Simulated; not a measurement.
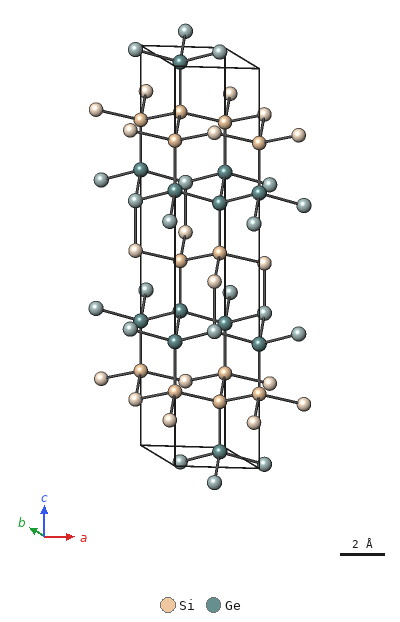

*The structure as given in the input (ball-and-stick view of the cell 3 times as large as that of the calculation, set on its symmetry axes, seen slightly off an axis; neighbours outside the cell are drawn fainter). An atom can appear more than once, as a periodic image.*

Near neighbours in the periodic cell (some may lie outside the picture): Si has 1 Ge at 2.40 Å and 3 Si at 2.39 Å; Ge has 3 Ge at 2.42 Å and 1 Si at 2.40 Å.

**Run report: GeSi, single-point calculation**

- system: GeSi (R-3m, 4 atoms in the cell)
- method: DFT, PBE, plane waves, PAW, no spin polarisation

The structure was built on a prototype by a generator. Some settings of this run were made unusual or wrong on purpose. The geometry comes from this level: r2SCAN.

The program's output
```
basis.fft_grid_basis auto: the FFT boxes are laid along the combinations [[1, 0, -1], [0, 1, -1], [0, 0, 1]] of the cell's own vectors, 3.925, 3.925 and 6.799 Å long. The dense box has 27×27×48 points. Along the cell's own vectors, as sized, it would have 48×48×48, 3.16 times as many. Of the 12 symmetry operations that the crystal satisfies within crystal.symmetry.tolerance (time reversal apart; of a slab, those that keep its plane) the dense box along the cell's own vectors carries 12, and the one as laid loses 8 of those. basis.fft_grid_basis: typed keeps the cell's own vectors: state it where this run's energies or levels are differenced outside the engine with another run's, or held beside a run that keeps those vectors.
Engine: dft, aarch64-unknown-linux-gnu
Pseudopotentials: kind: paw
Pseudopotential: Si, paw, valence charge 4, recommended cutoff 420 eV (normal), Si.paw
Pseudopotential: Ge, paw, valence charge 14, recommended cutoff 420 eV (normal), Ge.paw
Functional definition: PBE
  parameter kappa = 0.804
  parameter beta = 0.06672455060314922
  exchange = pbe_x(kappa = kappa, mu = beta*pi^2/3)
  correlation = pbe_c(beta = beta)
Crystal: 4 atoms, lattice volume = 85.547 Å³
Basis set: ecut = 420 eV, 1701 PW (Γ), FFT grids on a1−a3, a2−a3, a3
Bands: 22, of which v1, the nominal top of the filled ones, is band 18 counted from 1 (17 counted from 0)
Symmetry: 12 space group operations
Space group: R-3m (ITA 166), of the structure as read, at distance tolerance 4.4e-5 Å
k-points: 1
Non-local potential: Si, projectors of the file, l = 0: 2, l = 1: 2, l = 2: 2
Non-local potential: Ge, projectors of the file, l = 0: 2, l = 1: 2, l = 2: 3, l = 3: 1
PAW form: soft (Blöchl's): semilocal exchange-correlation on the pseudo side does not see the compensation charge
PAW one-centre angular grid: Si, 110 points (default); XC on 64 Gauss nodes
PAW one-centre angular grid: Ge, 590 points (default); XC on 64 Gauss nodes
Initial density: superposition of atomic densities (neutral atoms: chi_scale 0, normalization atom), corrected by the library's trained network
Initial wavefunctions: pseudopotential atomic-orbital guess
Functional: x = pbe(κ = 0.804, μ = 0.2195149727645171), c = pbe(β = 0.06672455060314922)
SCF iter   1: F=—  HF=-9840.710472 eV  |F-HF|=—  |Δ(HF+E_count)|=         —  Δρ=4.33e-2  dr2=1.48e0  ethr=1.77e-3  ⟨swp⟩=5.0  Hψ=90  notcnv=0  defer=2
preconditioner: auto → Resta (q_TF=auto, 2.362 Å⁻¹)  ε∞=8.5  [insulator: Δε(μ)=0.513 eV  Ē_g=5.853 eV  n_scr=22 (ndim 8)  ℏωp=16.1 eV  f_vac=0.004  ε∞_Penn≈8.5]
SCF iter   2: F=—  HF=-9840.509694 eV  |F-HF|=—  |Δ(HF+E_count)|=   2.01e-1  Δρ=2.65e-2  dr2=6.28e-1  ethr=1.77e-3  ⟨swp⟩=1.0  Hψ=30  notcnv=0  defer=2
SCF iter   3: F=—  HF=-9840.388187 eV  |F-HF|=—  |Δ(HF+E_count)|=   1.22e-1  Δρ=4.03e-3  dr2=1.84e-2  ethr=1.74e-3  ⟨swp⟩=2.0  Hψ=30  notcnv=0  defer=2
SCF iter   4: F=—  HF=-9840.389103 eV  |F-HF|=—  |Δ(HF+E_count)|=   9.16e-4  Δρ=2.65e-3  dr2=6.02e-3  ethr=5.12e-5  ⟨swp⟩=2.0  Hψ=42  notcnv=0  defer=2
SCF iter   5: F=—  HF=-9840.397130 eV  |F-HF|=—  |Δ(HF+E_count)|=   8.03e-3  Δρ=8.32e-4  dr2=6.48e-4  ethr=1.67e-5  ⟨swp⟩=2.0  Hψ=32  notcnv=0  defer=2
SCF iter   6: F=—  HF=-9840.398298 eV  |F-HF|=—  |Δ(HF+E_count)|=   1.17e-3  Δρ=1.59e-4  dr2=2.48e-5  ethr=1.80e-6  ⟨swp⟩=3.0  Hψ=42  notcnv=0  defer=2
SCF iter   7: F=—  HF=-9840.398345 eV  |F-HF|=—  |Δ(HF+E_count)|=   4.70e-5  Δρ=1.96e-5  dr2=4.35e-7  ethr=6.88e-8  ⟨swp⟩=2.0  Hψ=41  notcnv=0  defer=2
SCF iter   8: F=—  HF=-9840.398334 eV  |F-HF|=—  |Δ(HF+E_count)|=   1.09e-5  Δρ=4.74e-6  dr2=2.41e-8  ethr=1.21e-9  ⟨swp⟩=2.0  Hψ=30  notcnv=0
SCF iter   9: F=—  HF=-9840.398335 eV  |F-HF|=—  |Δ(HF+E_count)|=   4.47e-8  Δρ=1.05e-6  dr2=1.62e-9  ethr=6.69e-11  ⟨swp⟩=2.0  Hψ=30  notcnv=0
SCF iter  10: F=—  HF=-9840.398335 eV  |F-HF|=—  |Δ(HF+E_count)|=   2.83e-9  Δρ=2.79e-7  dr2=1.42e-10  ethr=4.50e-12  ⟨swp⟩=2.0  Hψ=30  notcnv=0
SCF iter  11: F=—  HF=-9840.398335 eV  |F-HF|=—  |Δ(HF+E_count)|=  1.58e-10  Δρ=9.23e-8  dr2=1.44e-11  ethr=1.00e-12  ⟨swp⟩=2.0  Hψ=30  notcnv=0
SCF iter  12: F=-9840.398335 eV  HF=-9840.398335 eV  |F-HF|=1.82e-12  |Δ(HF+E_count)|=  2.00e-11  Δρ=2.21e-8  dr2=1.11e-12  ethr=1.00e-12  ⟨swp⟩=4.0  Hψ=74  notcnv=0
SCF 1 converged in 12 iterations: F = -9840.398335 eV  dr2 = 1.11e-12
  greatest PAW one-centre occupation: 0.998 electrons in one spin orbital (limit 2), on the Ge atom at site 3 (counted from 0), in its partial waves of l = 2
```

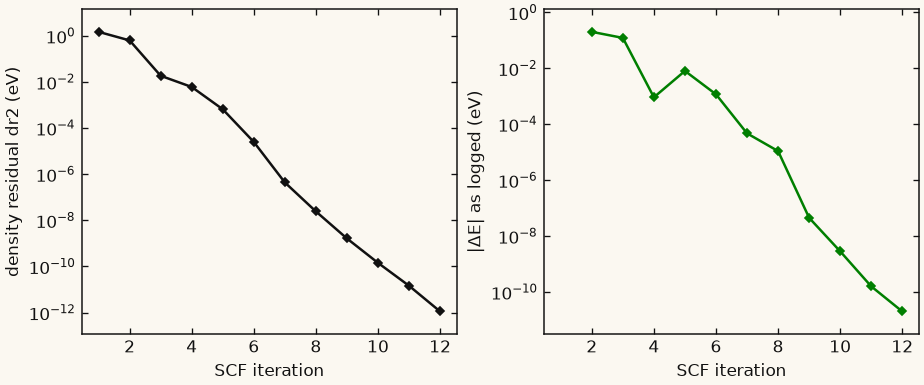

*Convergence of the self-consistent field: density residual dr2 and size of the energy change against the SCF iteration.*

The residual falls at every step.

```
NSCF: frozen V_eff on 1 k-points
Optics k sum: 0 of 1 k-points
Optics k sum: 1 of 1 k-points
Optics k sum: 0 of 1 k-points
Optics k sum: 1 of 1 k-points
Optics k sum: 0 of 1 k-points
Optics k sum: 1 of 1 k-points
NSCF: frozen V_eff on 1 k-points
Optics k sum: 0 of 1 k-points
Optics k sum: 1 of 1 k-points
Optics k sum: 0 of 1 k-points
Optics k sum: 1 of 1 k-points
Optics k sum: 0 of 1 k-points
Optics k sum: 1 of 1 k-points
WARN: output.optics: on 93 of the rows wanted, those up to 31.695 eV, the energy-loss function is not bounded in the bands left out, and is left empty along some axis. In full: what the bands over the 140 summed would add to eps1, eps2 and the energy-loss function is held between a lower and an upper bound (7 Lanczos steps). eps1, eps2 and their loss function (loss_summed_bands) are given on every row as the summed bands alone make them. Along an axis, on a row where the two bounds hold the loss function to about 1 % of the greater of itself and 0.5 % of |1/eps|, its cell (loss_completed) is given, with the completed eps1 and eps2 that it is formed of (a cell that is left empty reads nan in the table and null in the record). The two bounds hold it so along every axis on 48 of the 141 rows up to 30.000 eV; on the other 93, the lowest at 11.600 eV, those cells are left empty along some axis; the steps ended with no row wanted left that a further step could bound, as where the summed bands' own error is too great, or, of a sum inside the cells of its k-points, where these part, or are assumed to part, too far in what the bands left out add (a denser output.optics.nscf_kmesh narrows that). The run works to bound the rows up to 31.695 eV and no higher ones: a peak of the loss function over that energy may be left empty with no warning. To have the run work for it, set output.optics.bands.spectra_wanted_up_to to a higher energy. To bound the rows up to 31.695 eV, whichever of them the table shows (the first pass's bands fell short of that, or broke a premise of the two bounds), the run solved the spectra's band pass at 92 and 140 bands: the last count reaches them. perfect_screening_sum, loss_f_sum_n_eff and, beside carriers, perfect_screening_limit are those of loss_summed_bands: over the bounded function the two sums would run over rows that are not all bounded, and lack what the bands left out lay past the top of the energy grid. Bounded is said of the bands left out alone, which are those that the basis at basis.ecutwfc holds: it says nothing of that cutoff, of the k-point mesh, of what the sum inside its cells errs by (eps2_relative_error), of the factors of all_electron_strengths, nor of how far the SCF is converged. The bands left out are taken at the k-points, and what their mean over the points' cells stands off that by is in neither bound: what is assumed of it, which the test of a row counts in, is 0.50 % of |eps| at the most among the values given; a lone k-point or star has no spread of its own, and two or three are taken to part by no less than one; an output.optics.nscf_kmesh whose points fall into four stars or more gives its own (unshifted, two points a side of a simple cubic cell, which gave two of 64 atoms their empty rows back, and three of a face- or body-centred one)
SCF converged after 12 iterations
Free energy (F): -9840.398335 eV
Harris-Foulkes:  -9840.398335 eV  (|F-HF|=1.82e-12)
Internal energy: -9840.398335 eV  (E = F + TS)
E sigma→0 (E₀):  -9840.398335 eV
Fermi energy:    8.083252 eV
--- Per-component energies (eV) ---
  E_band       = -259.373694
  E_kinetic    = 334.271226
  E_local      = -6156.438727  (includes V_loc(G=0)·N_el)
  E_nonlocal   = 901.027208
  E_hartree    = 2773.673332
  E_xc         = -260.870990
  E_vxc        = -222.823595  (∫ρ·V_xc dr)
  E_paw        = -5083.742288  (= ΣΔE_a)
  E_vpaw       = -662.757238  (= ΣTr[D̂ρ^β])
  E_aug_tail   = 0.000804  (compensation charges beyond the density's cutoff)
  E_ewald      = -2348.318900
  E_smearing   = -0.000000  (= −TS)
  E_closure    = 0.000000  (closes the sum)
  Σ components = -9840.398335   (vs F -9840.398335, Δ=0.00e0)
--- Band table (eV) ---
  k-point 0: bands = ["-16.2531", "-16.2531", "-16.1969", "-16.1969", "-16.1903", "-16.1871", "-15.9818", "-15.9818", "-15.9264", "-15.9264", "-4.4949", "-2.1552", "0.7214", "6.5697", "6.5697", "8.0565", "8.0565", "8.0833", "8.4907", "9.7692", "10.2589", "10.2589"]
```

This output came from the following input.

Input file
```yaml
crystal:
  lattice:
    - [1.9627184944, 1.1331760511, 6.410597608]
    - [-1.9627184944, 1.1331760511, 6.410597608]
    - [0.0, -2.2663521022, 6.410597608]
  atoms:
    - { symbol: Si, position: [0.1861189418, 0.1861189418, 0.1861189418] }
    - { symbol: Ge, position: [0.6889769731, 0.6889769731, 0.6889769731] }
    - { symbol: Si, position: [0.8138810582, 0.8138810582, 0.8138810582] }
    - { symbol: Ge, position: [0.3110230269, 0.3110230269, 0.3110230269] }
kpoints:
  mp_grid: { grid: [1, 1, 1] }
hamiltonian:
  xc: pbe
scf:
  occupations: { method: fixed }
output:
  optics:
    e_range: [2, 30]
    de: 0.2
    sigma: 0.03
    scissors: 0
    scheme: gaussian
    bands: auto
```

Command:
```bash
dft run input.yaml --threads 4 --pin off --max-ram 3686MiB --backend cpu --events-out ev --progress --plain --runs-dir out
```

What the run reported

| quantity | value |
| --- | --- |
| outcome | converged |
| space group (tolerance 0.01 Å) | R-3m (166) |
| electrons treated | 36 |
| free energy | −9840.3983 eV |
| Fermi energy | 8.083 eV |
| gap on the k-point mesh | 0.41 eV |
| hardware | 4 threads of Arm Neoverse V2, 24 GiB of memory available, shared host |
| wall time | 69 s (CPU time 4.4 min) |
| peak memory | 0.8 GiB |

Some settings of this run were drawn to be unusual or wrong. It converged; results that depend on the unusual settings are not reference values. So coarse a mesh can miss the band edges, so the true gap of this method can be much smaller, or zero.
